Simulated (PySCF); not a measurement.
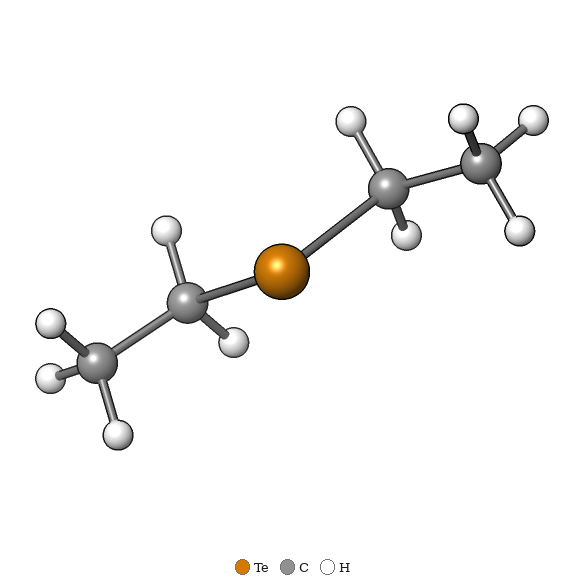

Computed geometry: PBE0-D3(BJ)/def2-SVP optimisation. No frequency run is at hand to confirm it as a minimum. Properties computed with CAM-B3LYP/def2-SVPD, gas phase, core potentials on Te (PySCF 2.14.0). Excitations: vertical, linear response.

What does the calculation give?

The species is C₄H₁₀Te (`CC[Te]CC`).
- dipole moment: 1.50 D
- HOMO energy (Kohn–Sham orbital): −6.80 eV
- LUMO energy (Kohn–Sham orbital): 0.26 eV
- HOMO–LUMO gap: 7.07 eV
- mean static polarisability: 95.5 bohr³
- lowest vertical singlet excitation: 3.56 eV
- its oscillator strength: 0.000
- brightest of the 10 lowest singlets: 6.40 eV
- its oscillator strength: 0.11

Timing: the TDDFT CAM-B3LYP/def2-SVPD run behind this (15 atoms in its input) took 2 min of wall time on one thread of Arm Neoverse N1, with a peak memory of 1.1 GiB. The host was shared, so the time is rough.
